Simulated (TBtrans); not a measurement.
# Eigenchannels: In chain with one C atom in line

The transmission of an In chain with one C atom in line is taken apart here into eigenchannels, independent ways through the junction (PBE in SIESTA and TBtrans, DZP basis). They are numbered by size at each energy, so that one number can stand for different waves at different energies. The atoms stand where they were built, without relaxation. Spin–orbit coupling is left out. Both spins are treated alike.

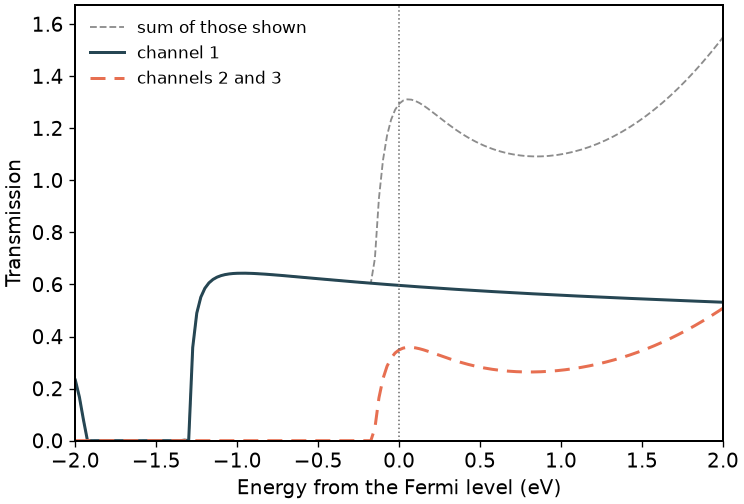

At the Fermi level channel 1, channel 2 and channel 3 pass 0.60, 0.35 and 0.35 of an electron wave for each spin. In this window channel 2 passes more than a tenth only from −0.12 eV on. The leads are straight, evenly spaced chains, which a free chain of such atoms needn't be.

Unless a measurement is named, the values are calculated.

Cost of the run (TBtrans, transmission, PBE, In10C, 11 atoms, k-mesh 1×1×2, basis DZP, transverse mesh 1×1): 2.1 s of wall time on 2 MPI ranks of Arm Neoverse V2, shared host. The earlier runs whose files it reads are not counted.
